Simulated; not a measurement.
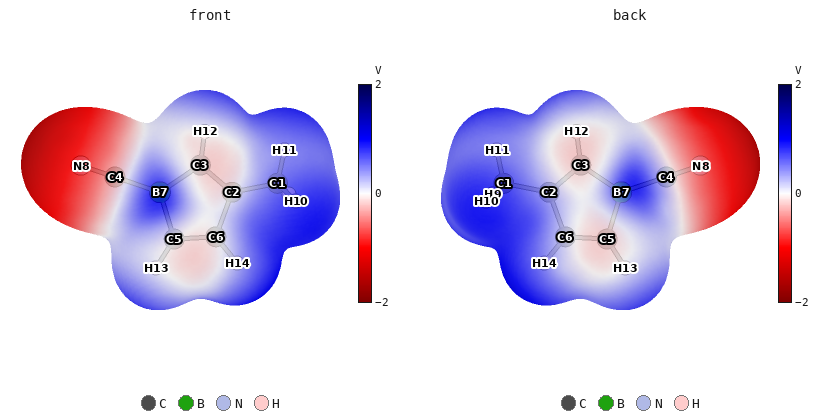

The picture shows: C₆H₆BN (SMILES CC1=CB(C#N)C=C1). The electrostatic potential painted on the density surface at 0.001 e/bohr³, seen from the front and from behind; the colour scale runs from red (negative) to blue (positive).

Geometry: PBE0-D3(BJ)/def2-SVP.

Level of theory: isolated molecule in a Gaussian basis; Kohn-Sham density functional theory, functional PBE0.

```xyz
14

C    -0.7942    0.1544   -1.2745
C     0.6434    0.4239   -1.0313
C     1.5157   -0.2710   -0.2648
C     4.2049    0.1087    0.2872
C     2.6197    1.7069   -1.3539
C     1.3219    1.6168   -1.6846
B     2.8732    0.4783   -0.3895
N     5.2121   -0.1681    0.7949
H    -0.9825    0.0207   -2.3541
H    -1.4048    1.0203   -0.9645
H    -1.1451   -0.7375   -0.7395
H     1.2466   -1.1653    0.2982
H     3.2974    2.4844   -1.7078
H     0.7689    2.2957   -2.3428
```

> Where is the surface potential most negative and most positive?

The most negative region (about −1.6 V) lies over N8, the most positive (about +1.1 V) over H14. N8 is a likely acceptor of a hydrogen bond.

> How polar is the molecule by this calculation?

Its dipole moment is 5.20 D.

Run time: the run behind this (14 atoms in its input) needed 17 s on 2 threads of Intel Xeon at 2.5 GHz (Skylake/Cascade Lake). The command was `dft run input.yaml --threads 2 --pin off --max-ram 5220MiB --events-out events.jsonl --progress --plain --runs-dir runs`. The host was shared, so the time is rough. The program was a development build.
